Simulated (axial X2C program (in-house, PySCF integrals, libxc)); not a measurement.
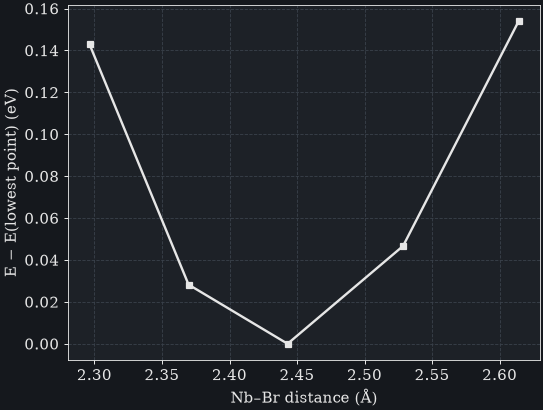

**Figure 1.** Energy at 5 bond lengths, for one set of occupations held fixed; the line joins the points. A polynomial of degree 3 through 5 points gives rₑ = 2.435 Å, ωₑ = 279.4 cm⁻¹ and Bₑ = 0.06663 cm⁻¹. The minimum lies 3.73 eV below Nb + Br, each computed as one determinant at the same level.

# Run report: NbBr, relativistic diatomic calculation

System: NbBr, single determinant with Ω = 3 (not the lowest found).
Method: PBE0, two-component X2C with atomic mean-field Coulomb and Gaunt terms, Nb dyall-cv3z, Br dyall-cv3z (cores contracted) (axial X2C program (in-house, PySCF integrals, libxc)).

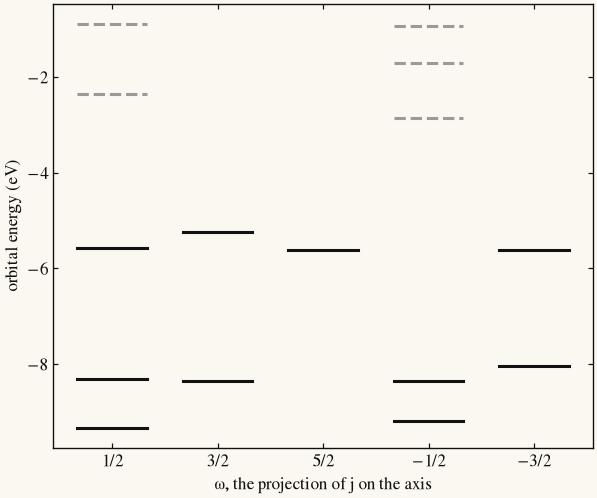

**Figure 2.** Orbital energies near the frontier at 2.44 Å, filled (solid) and empty (dashed). The highest filled spinor (3/2; 76 % Nb d, 14 % Br p) lies at −5.24 eV, the lowest empty one (−1/2; 82 % Nb d, 8 % Nb p) at −2.86 eV.

Input and output of the run follow.

## Input file
```
{"zs": [41, 35], "q": 0, "bas": ["dyall-cv3z", "dyall-cv3z"], "levels": ["PBE0", "HF", "TPSS"], "cc": true, "r0": 2.61, "thr": -1.0, "nmax": 90, "npts": 10, "nst": 2, "ntry": 6}
```

The line is the task of a batch: nuclear charges, charge, bases, the levels to run, a first guess of the distance and further settings. This report covers PBE0 with spin-orbit coupling. The log is that of the reference distance 2.443 Å, started from orbitals converged before.

The run was one of a batch that the task file lists, launched with:
```bash
python <driver script> task.json out
```

## Output
```
two-component X2C + atomic mean field  PBE0
basis functions 256  fitting functions 1278  grid points 5802
iter        total energy     max residual
   1      -6422.832913703     5.70e-06
   2      -6422.832913704     3.38e-06
converged
one-electron -9510.16716497  Coulomb 2991.51204670  exact exchange -52.22279429  xc functional -160.05326623  nuclear repulsion 310.83475140  atomic mean-field constant -2.73648631
```

## The points of the curve

```
R (Å)   E (hartree)  dipole (D; origin at the first atom, positive when the second is positive)  highest filled (eV)  lowest empty (eV)
2.296  −6422.827663                                                                       −3.18                −4.95              −2.64
2.370  −6422.831876                                                                       −3.56                −5.10              −2.75
2.443  −6422.832914                                                                       −3.95                −5.24              −2.86
2.529  −6422.831199                                                                       −4.42                −5.39              −2.98
2.614  −6422.827258                                                                       −4.89                −5.52              −3.09
```

## Results in brief

| quantity | value |
| --- | --- |
| outcome | converged |
| bond length rₑ | 2.435 Å |
| ωₑ | 279.4 cm⁻¹ |
| energy at the minimum | −6422.83293 hartree |
| depth below the fragments | 3.73 eV |
| hardware | 1 CPU thread, shared host |
| wall time | 11 s |

## Notes

Caveats: 5 of the 10 points asked for were kept.
